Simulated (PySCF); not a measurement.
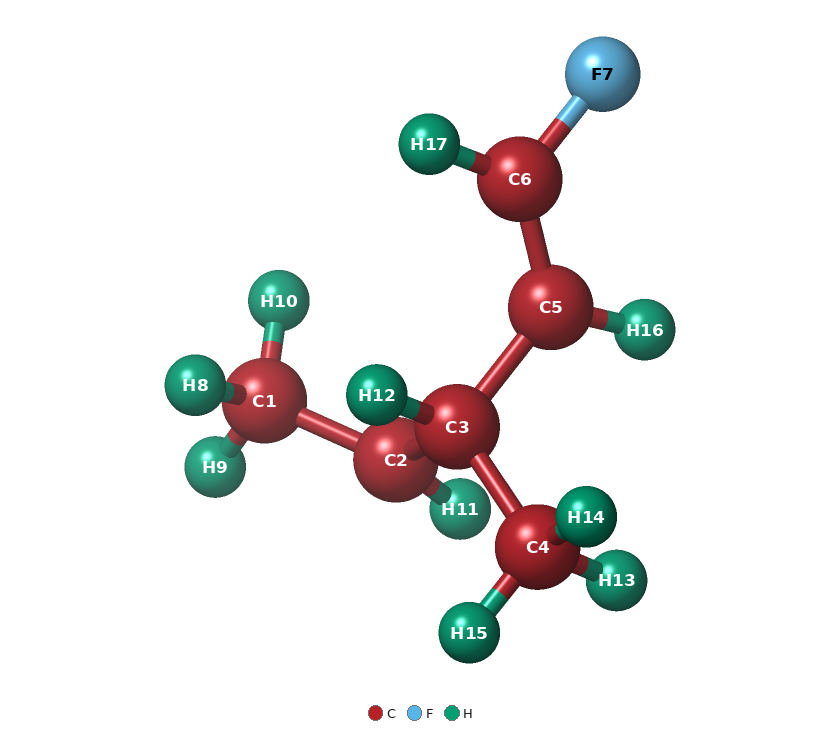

Charge 0, doublet. The geometry was computed by an optimisation with GFN2-xTB. No frequency run is at hand to confirm it as a minimum. Computed with UKS B3LYP, pcH-1 on C F H, non-relativistic (PySCF 2.14.0). Fermi-contact and spin-dipolar terms alone, no spin-orbit part.

Which nucleus has the largest dipolar (anisotropic) hyperfine coupling?

Answer. 13C at C2: principal values −79.7, −78.7, 158.4 MHz.

List the isotropic and dipolar parts for the nuclei with the largest dipolar parts, one of each equivalent set.

| atom | isotope | a_iso (MHz) | dipolar part (MHz) |
| --- | --- | --- | --- |
| C2 | 13C | 97.6 | −79.7, −78.7, 158.4 |
| F7 | 19F | 27.5 | −27.4, −24.0, 51.4 |
| H11 | 1H | −58.9 | −37.6, −0.5, 38.1 |
| C6 | 13C | 12.1 | −7.7, −6.8, 14.5 |
| C5 | 13C | 64.9 | −9.8, −1.3, 11.1 |
| H9 | 1H | 44.9 | −4.8, −4.5, 9.3 |
| H12 | 1H | 11.6 | −5.4, −3.5, 8.9 |
| H8 | 1H | 28.5 | −4.7, −4.0, 8.8 |

Timing: the PySCF run behind this (17 atoms in its input) needed 64 s of wall time on one thread of Arm Neoverse V2, with a peak memory of 1 GiB. The host was shared, so the time is rough.
